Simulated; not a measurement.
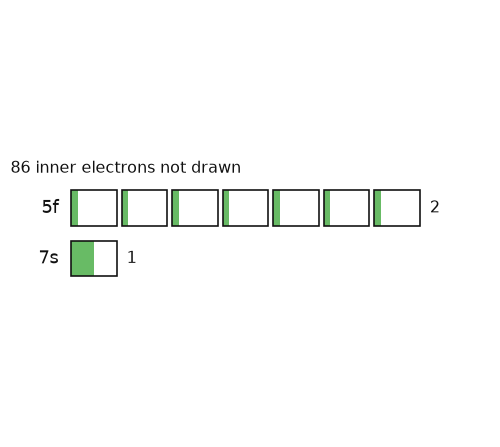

The outer shells as the input fills them: a box for each of the 2l + 1 orbitals, shaded by the share of the shell that is filled, with the electron count at the right.

Atomic calculation, with input and output: Pa²⁺

System: Pa²⁺, configuration [Rn] 5f2 7s1.
Method: scalar-relativistic Kohn-Sham, SCAN, spin-polarised, spherical densities, finite nucleus (a radial solver).

**Input**
```
Z 91
configuration [Rn] 5f2 7s1
relativity scalar-relativistic
functional scan,scan
spin polarised
nucleus finite rms 5.6995 fm
c 137.035999084
```

Energies in input and log are in hartree, lengths in bohr (the nuclear radius in fm).

Hardware: 1 CPU thread, shared host.

**Output**
```
5f      2   0.0000          -2.19219448
7s      2   0.0000          -1.01053973
Etot 21664816096041.81
Ekin -27020945005000.94
Encl -1372911315.3917496
Eh 48688299631172.734
Exc -1165618814.5948477
err 2452376558.963023
it 7
```

**What the run reported**

- outcome: not converged
- total energy: 21664816096041.8086 hartree
- kinetic energy: −27020945005000.9414 hartree
- electron–nucleus energy: −1372911315.3917 hartree
- Hartree energy: 48688299631172.7344 hartree
- exchange–correlation energy: −1165618814.5948 hartree
- SCF iterations: 7

**Diagnosis**

The run did not meet its convergence test in 7 iterations, so its last values are not results. This is an excited configuration.

Timing: the run behind this lasted 0.17 s of wall time on one thread (processor not recorded).
